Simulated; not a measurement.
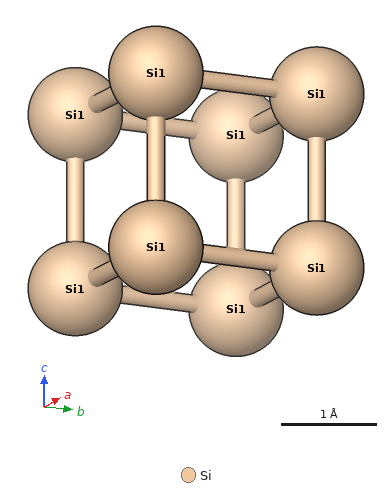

Figure 1. The structure (ball-and-stick view of the cell of the calculation, seen at an oblique angle; atoms are numbered from 1 in the order of the input). Near neighbours in the crystal (not all of them lie inside the picture): Si has 6 Si at 1.91 Å.

## Run report: Si, single-point calculation

Si (1 atom in the cell), set up with DFT, PBE, plane waves, PAW.

**The input**
```yaml
crystal:
  lattice:
    - [1.9098465298, 0.0, 0.0]
    - [0.0, 1.9098465298, 0.0]
    - [0.0, 0.0, 1.9098465298]
  atoms:
    - { symbol: Si, position: [0.0, 0.0, 0.0] }
kpoints:
  mp_grid: { grid: [15, 15, 15] }
  band_path:
    path:
      - [0.0, 0.0, 0.0]
      - [0.0, 0.5, 0.0]
      - [0.5, 0.5, 0.0]
      - [0.0, 0.0, 0.0]
      - [0.5, 0.5, 0.5]
      - [0.0, 0.5, 0.0]
      - [0.5, 0.5, 0.5]
      - [0.5, 0.5, 0.0]
    npoints: 8
scf:
  occupations: { method: fermi_dirac, width: 0.08 }
  max_iter: 60
hamiltonian:
  xc: pbe
  pseudopotentials: { kind: paw }
output:
  forces: true
  stress: true
  eigenvalues: true
  populations: true
accuracy: [1, 2]
```

Machine: 1 thread of AMD EPYC (Zen 3), 32 GiB of memory available, shared host.

Launched with:
```bash
dft run input.yaml --threads 1 --pin off --max-ram 2048MiB --backend cpu --events-out ev --progress --plain --runs-dir out
```

**What the program printed**
```
Error: YAML parse error: error: line 32 column 11: expected string scalar
  --> <input>:32:11
   |
30 |   eigenvalues: true
31 |   populations: true
32 | accuracy: [1, 2]
   |           ^ expected string scalar
```

**Outcome**

- outcome: refused by the program
- space group (tolerance 0.01 Å): Pm-3m (221)

**Diagnosis**

This input holds a deliberate fault: a value of the wrong type (`accuracy`). The program refused the input: “YAML parse error: error: line 32 column 11: expected string scalar --> <input>:32:11 | 30 | eigenvalues: true 31 | populations: true 32 | accuracy: [1, 2] | ^ expected string scalar”

Time and hardware: the run behind this lasted 0.08 s of wall time on one thread of AMD EPYC 7R43 (Zen 3). The machine was shared, so the time is rough. The program was a development build.
